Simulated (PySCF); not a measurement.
Run report: H$_{2}$, frequency calculation

- system: H$_{2}$
- method: RKS PBE0-D4/def2-TZVP, density fitting (PySCF 2.14.0)

The geometry comes from this level: PBE0-D4/def2-TZVP.

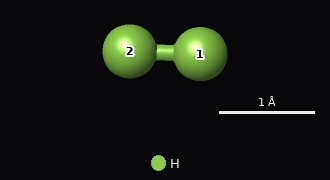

**Figure 1.** The structure (ball-and-stick view, seen at an oblique angle; atoms are numbered from 1 in the order of the input).

### Input file
```python
import json, numpy as np
from pyscf import gto, scf, dft, mp, cc
EV, BOHR = 27.211386245988, 0.529177210903
mol = gto.M(atom="""
H -0.213912 -1.290807 1.311475
H -0.171049 -1.660723 1.957734
""", basis="def2-tzvp", charge=0, spin=0, max_memory=7225, verbose=0)
def mean_field(mol, dm=None):
    mf = dft.RKS(mol, xc="pbe0").density_fit()
    mf.conv_tol = 1e-9; mf.grids.level = 4
    mf.kernel(dm0=dm)
    if not mf.converged: mf = mf.newton().run(mf.mo_coeff, mf.mo_occ)
    assert mf.converged
    return mf
def d4(mol):
    from pyscf.dispersion.dftd4 import DFTD4Dispersion
    real = gto.M(atom=[(mol.atom_pure_symbol(i), mol.atom_coord(i)) for i in range(2)], unit='B', charge=mol.charge, spin=None, basis='def2-svp', verbose=0)
    r = DFTD4Dispersion(real, xc="pbe0", atm=True).get_dispersion(grad=True); return r["energy"], r["gradient"]
def energy_and_gradient(mol, dm=None):
    mf = mean_field(mol, dm); e, g = d4(mol)
    return mf, (mf.e_tot + e) * EV, (mf.nuc_grad_method().kernel()[:2] + g) * EV / BOHR
out = {}
from pyscf.hessian import thermo
mf = mean_field(mol); n = mol.natm; h = mf.Hessian().kernel(); x0 = mol.atom_coords()
for i in range(n):
    for a in range(3):
        g = []
        for s in (1, -1):
            x = x0.copy(); x[i, a] += s * 0.005; g.append(d4(mol.set_geom_(x, unit='B', inplace=False))[1])
        h[i, :, a, :] += (g[0] - g[1]) / 0.01
for i in range(n): h[i, i] -= h[i].sum(0)  # translational sum rule: the analytic Hessian lacks the grid's response
w = thermo.harmonic_analysis(mol, h, imaginary_freq=False)['freq_wavenumber']; r = w[w > 0] * 1.239842e-4; T = [298.15, 498.15, 698.15, 898.15]
print("Vibrations: " + " ".join(f"{a:.2f}" for a in w) + f" cm⁻¹, zero-point energy {r.sum() / 2:.6f} eV")
A = [r.sum() / 2 + 8.617333e-5 * t * np.log(1 - np.exp(-r / 8.617333e-5 / t)).sum() for t in T]
out.update(energy=(mf.e_tot + d4(mol)[0]) * EV, converged=True, hessian=(h.transpose(0, 2, 1, 3).reshape(3 * n, -1) * EV / BOHR**2).round(5).tolist(), temperatures=T, free_energy=A)
out['s2'] = mf.spin_square()[0]; out['nelec'] = mol.nelec
print(f"Total energy {out['energy']:.6f} eV, <S^2> {out['s2']:.4f}")
json.dump(out, open("out.json", "w"), default=float)
```

Hardware: 4 threads of Oxide Virtual Turin-like, 27 GiB of memory available, shared host.

Run as:
```bash
OMP_NUM_THREADS=4 python run.py
```

### Output
```
Vibrations: 4413.74 cm⁻¹, zero-point energy 0.273617 eV
Total energy -31.790799 eV, <S^2> 0.0000
```

### Results in brief

```csv
quantity,value
outcome,converged
total energy,−31.7908 eV
wall time,1.6 s (CPU time 3 s)
peak memory,0.19 GiB
```
